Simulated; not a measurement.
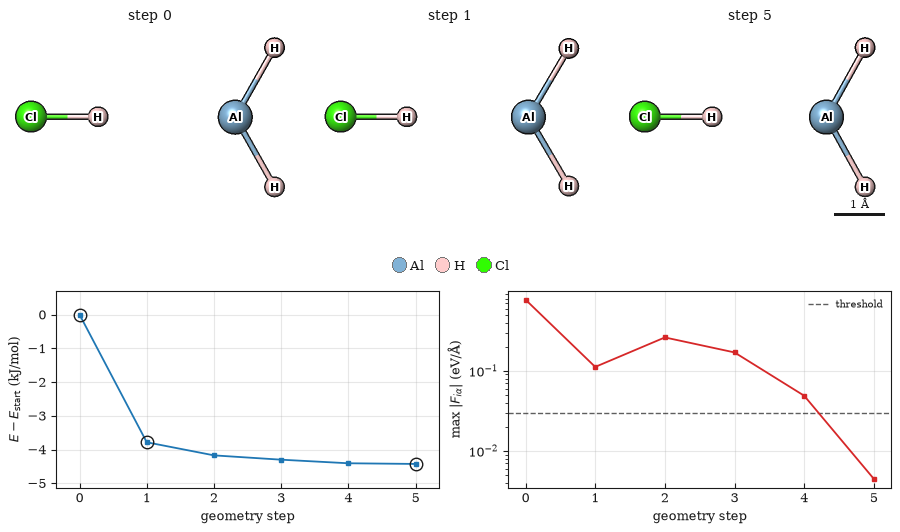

Frames of a relaxation of AlH₃Cl (multiplicity 2), marked on the history of the run. The picture is a ball-and-stick view, seen face on.

The run was meant to prepare an end point of a later path (reaction) calculation, from a guessed geometry; whether the relaxed structure still is that end point isn't judged here.

Theory: UKS PBE-D4/def2-TZVP.

The input:
```yaml
crystal:
  periodic: [false, false, false]
  atoms:
    - { symbol: Al, position_ang: [0.0, 0.0, -0.309305] }
    - { symbol: H, position_ang: [0.0, 0.0, 2.444996] }
    - { symbol: H, position_ang: [1.405777, 0.0, -1.099065] }
    - { symbol: H, position_ang: [-1.405777, 0.0, -1.099065] }
    - { symbol: Cl, position_ang: [0.0, 0.0, 3.792439] }
magnetization:
  spin_polarized: true
  initial_magnetization: 1
basis:
  gaussian: { orbitals: def2-TZVP }
hamiltonian:
  xc: pbe
  dispersion: d4
relax:
  f_tol: 0.03
  max_steps: 50
```

Run as
```bash
dft run input.yaml --threads 4 --pin off --max-ram 5120MiB --backend cpu --events-out ev --progress --plain --runs-dir out
```

> Describe the path.

The atom that moves furthest after the best rigid fit is H2 (0.28 Å). Largest moves by element: H 0.28 Å, Cl 0.28 Å, Al 0.18 Å. Near-neighbour distances that change, for instance: Al1–H2 2.754 → 2.298 Å, Al1–H3 1.612 → 1.605 Å. The energy falls by 4.43 kJ/mol in 5 geometry steps. Largest force component: 0.77 eV/Å at the start, 0.0045 eV/Å at the end. The run took 2.1 s on 4 threads of AMD EPYC 9R45 96-Core Processor (Zen 5) (shared host), peak memory 0.18 GiB. From step 0 to 1: Cl5 moves most (0.19 Å), energy −3.79 kJ/mol. From step 1 to 5: H2 moves most (0.10 Å), energy −0.64 kJ/mol.

Limits of the set-up: the start holds two separate molecules, 2.8 Å apart at their closest, whose relative position is a soft coordinate.
